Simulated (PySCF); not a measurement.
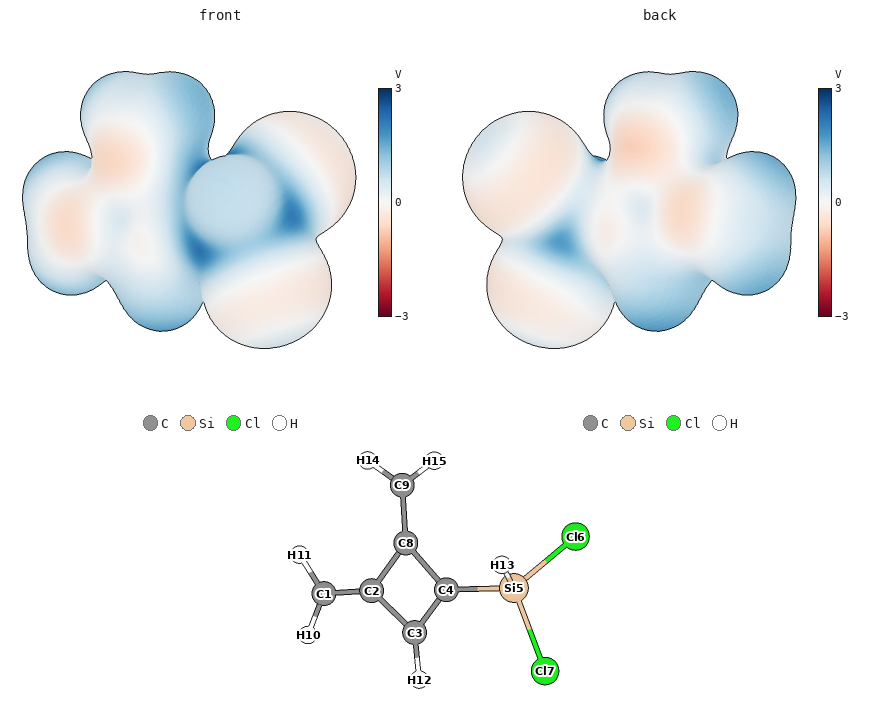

Figure 1: C$_{6}$H$_{6}$Cl$_{2}$Si. The electrostatic potential painted on the density surface at 0.004 e/bohr³, seen from the front and from behind; the colour scale runs from red (negative) to blue (positive). The bare structure is drawn below in the same view.

Geometry: GFN2-xTB.

Computed with PBE0/pcSseg-1, SCF density, gas phase, non-relativistic (PySCF).

```
atom    x (Å)    y (Å)    z (Å)
   C  -2.3929  -1.1341  -0.7736
   C  -1.1789  -0.7399  -0.4253
   C   0.1639  -1.3275  -0.4076
   C   0.7420  -0.1984   0.0900
  Si   2.4751   0.3092   0.5651
  Cl   3.0242   1.9177  -0.5296
  Cl   3.7251  -1.2313   0.1833
   C  -0.5653   0.5072   0.1204
   C  -0.9832   1.7082   0.4717
   H  -2.5742  -2.1232  -1.1598
   H  -3.2433  -0.4804  -0.6855
   H   0.5442  -2.2915  -0.6887
   H   2.5774   0.6511   1.9786
   H  -2.0195   1.9900   0.3935
   H  -0.2990   2.4511   0.8456
```

Where is the surface potential most negative and most positive?

The most negative region (about −0.6 V) lies over the π face of C8 and C9, the most positive (about +2.2 V) over Si5. Cl6 shows a σ-hole: about +0.4 V at the tip opposite its bond, against about −0.2 V on its flanks. Cl7 shows a σ-hole: about +0.4 V at the tip opposite its bond, against about −0.1 V on its flanks.

The PBE0/pcSseg-1 NMR shielding run behind this (15 atoms in its input) took 33 s of wall time on one thread of Intel Xeon 6975P-C, with a peak memory of 0.94 GiB. The host was shared with other jobs, which can slow a run.
